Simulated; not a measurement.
# The potential across MgTe (10-10), 6 units

MgTe (10-10), 6 units between vacuum on both sides (LDA, 6 × 4 k-points in the plane). The curve is the electrostatic potential energy of an electron, averaged over planes parallel to the surface; zero is the valence edge.

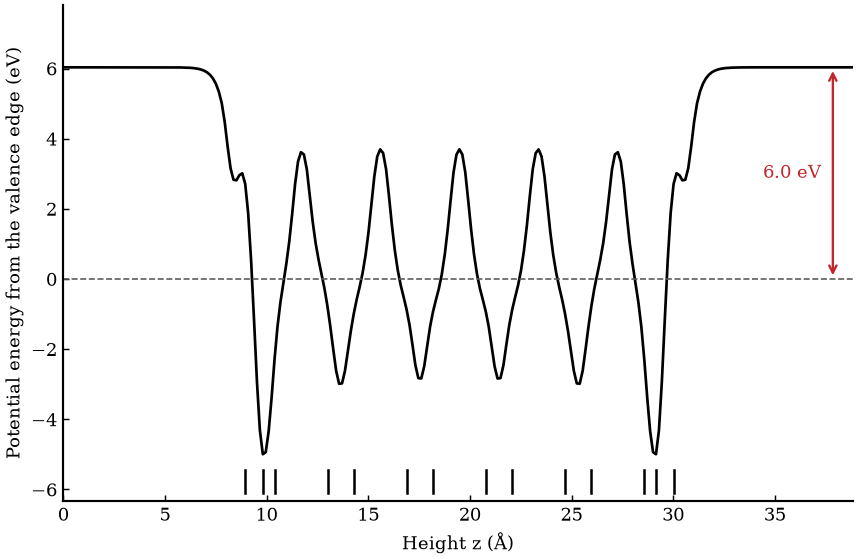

Away from the layers the potential is flat, and its height above the valence edge is the ionisation energy: 6.0 eV on both faces. The ticks at the foot mark the 14 atomic layers, 21.1 Å from the first to the last. Near the atoms the curve depends on how their cores are smoothed; only its flat parts count here. LDA puts the valence edge too high as a rule, so measured ionisation energies tend to be larger. Whether such a sheet can be made isn't tested here.

Unless a measurement is named, the values are calculated.

Cost of the run (SCF and DOS, LDA, MgTe, 24 atoms, k-mesh 6×4×1, cutoff 420 eV): 2.6 min of wall time on 4 threads of Arm Neoverse V1, shared host.
